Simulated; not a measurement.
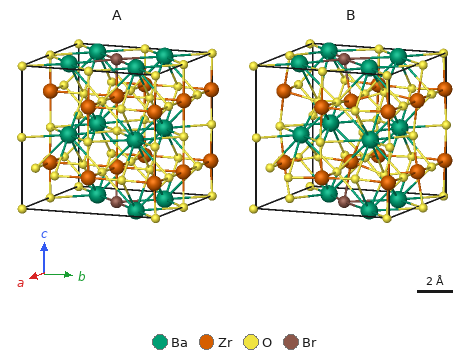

Two geometries of a defect cell of composition Ba8Zr8O23Br (cell charge +1), drawn at one scale. One is the start of a relaxation, the other its converged end. A ball-and-stick model of the cell of the calculation (origin shifted), seen slightly off an axis.

Computed with DFT, PBEsol, PAW, plane waves. Set-up: plane-wave cutoff 420 eV; k-point mesh 1 × 1 × 1; mesh shifted by (0.25, 0.25, 0.25); no spin polarisation; atoms relaxed in a fixed cell; force threshold 0.03 eV/Å; at most 80 steps.

### Which geometry has the lower energy?

Structure B is the relaxed one. The atom that moves furthest is an O atom (0.80 Å roughly along +b). Largest moves by element: O 0.80 Å, Br 0.46 Å, Ba 0.34 Å, Zr 0.32 Å. The cell stays as it was. Near-neighbour distances that change, for instance: Ba–O 2.971 → 3.741 Å, Ba–O 3.011 → 3.658 Å, Ba–O 2.968 → 3.475 Å, Ba–O 3.001 → 3.493 Å. Bond angles that change, for instance: Zr–O–Zr 178.1° → 132.9°, Ba–O–Ba 90.2° → 116.4°, Zr–O–Zr 179.8° → 154.1°. The energy falls by 5.133 eV per cell of the calculation in 9 accepted moves (10 points after the start). Largest force component: 17 eV/Å at the start, 0.017 eV/Å at the end. 1 step only repeated the SCF at the same geometry.

Limits of the set-up: the periodic images lie only 8.4 Å apart, so the values are limited by the cell's size; the cell is charged, on a uniform background, and energies carry no finite-size correction.

Time and hardware: the PBEsol relaxation behind this (40 atoms in its input) took 20 s on one NVIDIA H100 GPU, with 2 threads of AMD EPYC 7R13. Command: `dft run in.yaml --threads 2 --pin off --max-ram 20900MiB --runs-dir r --events-out ev --progress --plain --backend cuda --devices 0, --max-vram 18GiB`. The host was shared, so the time is rough. The program was a development build.
